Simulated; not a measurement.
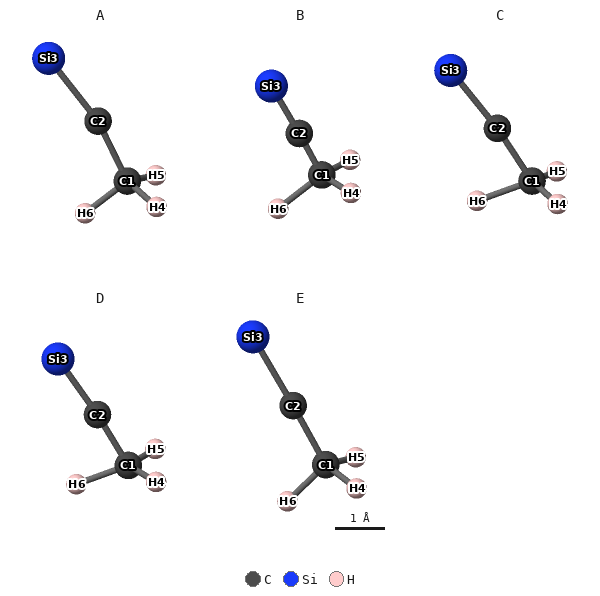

5 geometries from one relaxation of C₂H₃Si (multiplicity 2), in shuffled order. Style: ball-and-stick. Shown from a free direction.

Method: UKS PBE-D4/def2-SVP. Set-up: force threshold 0.03 eV/Å; at most 250 steps.

**Order the frames from highest to lowest energy.**

B, D, C, A, E. They are steps 0, 2, 3, 5, 9, at +479.0 kcal/mol, +77.1 kcal/mol, +27.1 kcal/mol, +0.87 kcal/mol relative to the last. After 8 accepted moves (9 points after the start) the energy has fallen by 479.0 kcal/mol. The largest force component goes from 44 to 0.012 eV/Å. The line search rejected the trial step at point 7 of the run, counted from 0. The atom that moves furthest after the best rigid fit is Si3 (0.80 Å). By element the largest moves are Si 0.80 Å, H 0.32 Å, C 0.27 Å. Near-neighbour distances that change, for instance: C1–Si3 2.199 → 3.166 Å, C2–Si3 1.183 → 1.714 Å, C1–C2 1.016 → 1.453 Å, C1–H6 1.155 → 1.117 Å. Bond angles that change, for instance: C2–C1–H4 105.1° → 113.6°, H4–C1–H5 117.3° → 109.0°, H4–C1–H6 112.4° → 105.9°.

Time and hardware: the run behind this (6 atoms in its input) took 28 s of wall time on 2 threads of Intel Xeon Platinum 8259CL. Command: `dft run in.yaml --threads 2 --pin off --events-out ev --progress --plain --max-ram 4352MiB`. The host was shared with other jobs. The program was a development build.
